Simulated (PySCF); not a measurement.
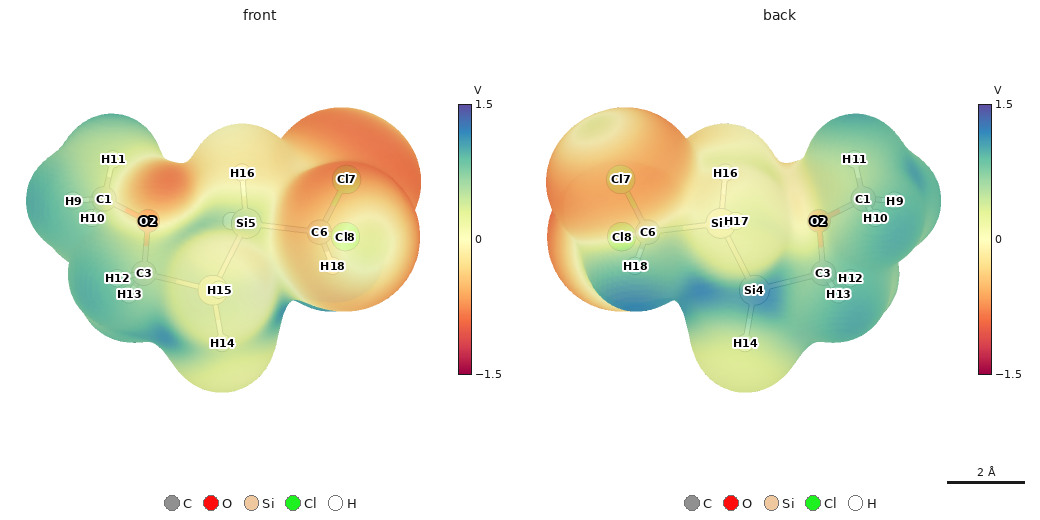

Figure. C₃H₁₀Cl₂OSi₂. The electrostatic potential painted on the density surface at 0.002 e/bohr³, seen from the front and from behind; red is negative and blue positive.

Geometry: GFN2-xTB.

Theory: PBE0/pcSseg-1, SCF density, gas phase, non-relativistic (PySCF).

The calculation's input:

```
{"job": {"kind": "nmr", "xc": "PBE0", "basis": "pcSseg-1"}, "charge": 0, "multiplicity": 1}
C      2.564084    -0.805298     0.464643
O      1.431007    -0.073520     0.077920
C      1.548403     0.588604    -1.174120
Si    -0.237071     1.229883    -1.435134
Si    -1.181915    -0.342624    -0.014551
C     -3.114272    -0.270419    -0.199618
Cl    -3.865424    -1.384435     0.954740
Cl    -3.670510     1.385924     0.127555
H      3.435818    -0.149749     0.573612
H      2.799207    -1.586653    -0.268325
H      2.331356    -1.263305     1.423980
H      2.317286     1.365808    -1.117011
H      1.864072    -0.123468    -1.946241
H     -0.538070     1.208825    -2.875733
H     -0.284879     2.645143    -1.049101
H     -0.999504    -0.131762     1.421188
H     -0.899054    -1.751421    -0.326179
H     -3.509293    -0.535216    -1.178803
```

Command:

```sh
OMP_NUM_THREADS=1 python probes_run.py task.json out
```

**Where is the surface potential most negative and most positive?**

The most negative region (about −0.9 V) lies over O2, Cl7 and Cl8, the most positive (about +1.2 V) over Si4, Si5 and H18. Cl7 shows a σ-hole: about +0.2 V at the tip opposite its bond, against about −0.7 V on its flanks. Cl8 shows a σ-hole: about +0.2 V at the tip opposite its bond, against about −0.5 V on its flanks.

Timing: the PBE0/pcSseg-1 NMR shielding run behind this (18 atoms in its input) took 92 s of wall time on one thread of Arm Neoverse N1, with a peak memory of 0.95 GiB. The host was shared, so the time is rough.
